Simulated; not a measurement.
# The potential across O₂ on 2H-MoS₂, top site

O₂ on 2H-MoS₂, top site between vacuum on both sides (PBE-D3(BJ), 6 × 6 k-points in the plane). The curve is the electrostatic potential energy of an electron, averaged over planes parallel to the surface; zero is the valence edge.

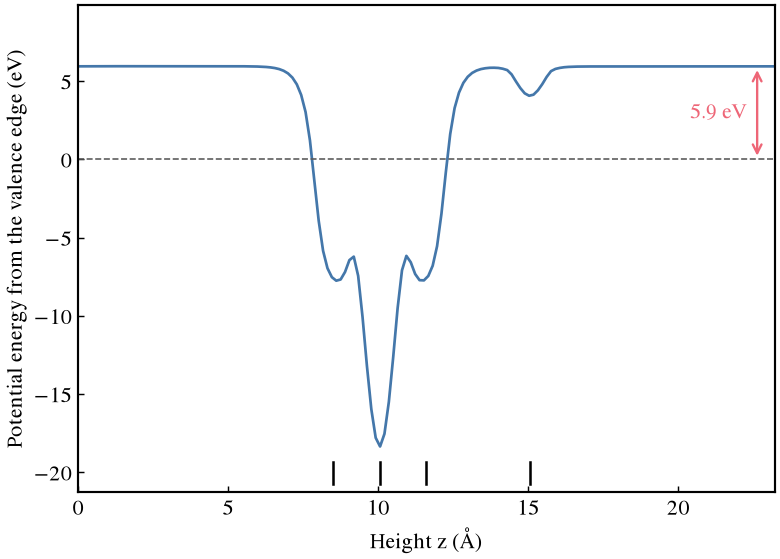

Away from the layers the potential is flat, and its height above the valence edge is the ionisation energy: 5.9 eV on the upper face and 6.0 eV on the lower one. The ticks at the foot mark the four atomic layers, 6.6 Å from the first to the last. Near the atoms the curve depends on how their cores are smoothed; only its flat parts count here. PBE puts the valence edge too high as a rule, so measured ionisation energies tend to be larger.

Values given without a source come from calculations.

The run (SCF and DOS, PBE-D3(BJ), spin-polarised, Mo9S18O2, 29 atoms, k-mesh 6×6×1, cutoff 420 eV) took 19 min on 4 threads of Arm Neoverse V2, shared host.
